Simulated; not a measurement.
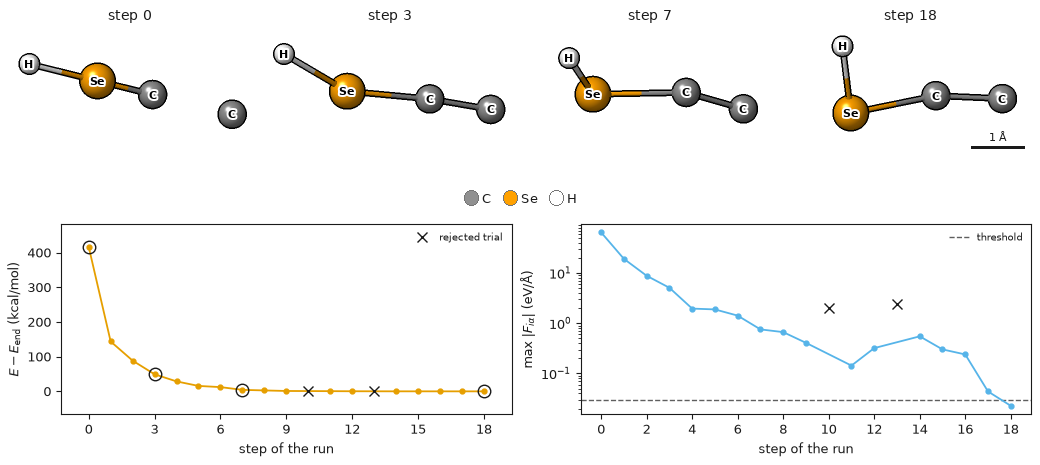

Frames of a relaxation of C₂HSe (multiplicity 2), marked on the history of the run. Style: ball-and-stick. Shown at a tilt.

The calculation used an electronic-structure code, UKS PBE-D4/def2-SVP. (force threshold 0.03 eV/Å; at most 250 steps)

What happens along the run?

Answer. Over 16 accepted moves (18 points after the start) the energy falls by 416.7 kcal/mol. The largest force component goes from 64 to 0.023 eV/Å. The line search rejected the trial steps at points 10, 13 of the run, counted from 0. The atom that moves furthest after the best rigid fit is the Se atom (0.80 Å). By element the largest moves are Se 0.80 Å, H 0.71 Å, C 0.49 Å. Some distances before and after: C–Se 1.220 → 1.792 Å, C–C 1.765 → 1.291 Å, C–Se 2.986 → 3.048 Å, H–Se 1.510 → 1.502 Å. New bonds form: C–C (1.77 → 1.29 Å). Among the angles between lasting bonds that change: C–Se–H 180.0° → 98.2°. From step 0 to 3: a C atom moves most (0.38 Å), energy −367.5 kcal/mol. From step 3 to 7: the H atom moves most (0.47 Å), energy −44.9 kcal/mol. From step 7 to 18: C and H atoms move most (0.28 Å), energy −4.32 kcal/mol.

The run behind this (4 atoms in its input) took 49 s of wall time on 2 threads of Arm Neoverse V2. The command was `dft run in.yaml --threads 2 --pin off --events-out ev --progress --plain --max-ram 4352MiB`. The host was shared with other jobs. The program was a development build.
